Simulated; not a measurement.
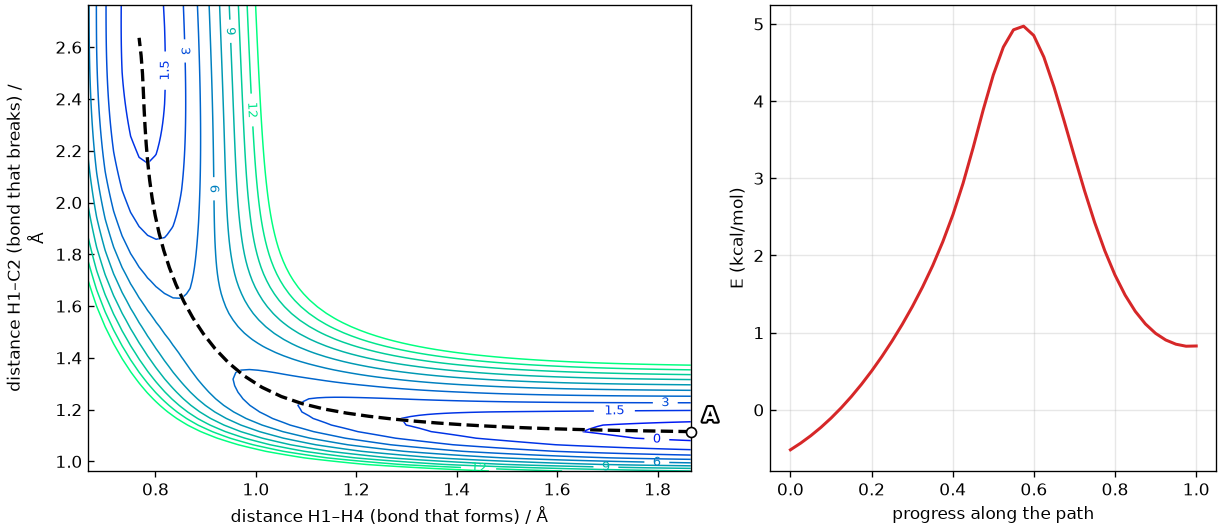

The reacting system C₂H₇ (fragments C₂H₆ + H where the first distance is long, H₂ + C₂H₅ where the second is long), spin multiplicity 2. 
- The first coordinate is: distance H1–H4 (bond that forms); the second: distance H1–C2 (bond that breaks).
- Relaxed at each point: all other coordinates.
- Grid: 13 × 13 points.
- Points are written as (first, second).
- Energies are in kcal/mol, from the lowest grid point.
- Computed with UKS PBE-D4/def2-SVP.

Drawn: contour lines labelled in kcal/mol (none above 13.5), a line along the lowest path, the energy along the path at the right, the start A. Between grid points the surface is interpolated.

**Describe the path and its barrier.**

The easiest path runs from the side where the first distance is long, about (1.87 Å, 1.12 Å), to the side where the second distance is long, about (0.77 Å, 2.64 Å). Its highest point, at about (0.90 Å, 1.49 Å), lies about 5.5 kcal/mol above the start and 4.1 kcal/mol above the end on the interpolated surface. An end on the edge of the scan is no minimum, so the barrier from there is a lower bound.

Time and hardware: the run behind this (9 atoms in its input) needed 30 min (wall time) on one thread of Intel Xeon Platinum 8259CL (Skylake/Cascade Lake). Launch command: `dft run input.yaml --threads 1 --pin off --max-ram 2560MiB --backend cpu --events-out ev --progress --plain --runs-dir out`. The host was shared, and the program was a development build.
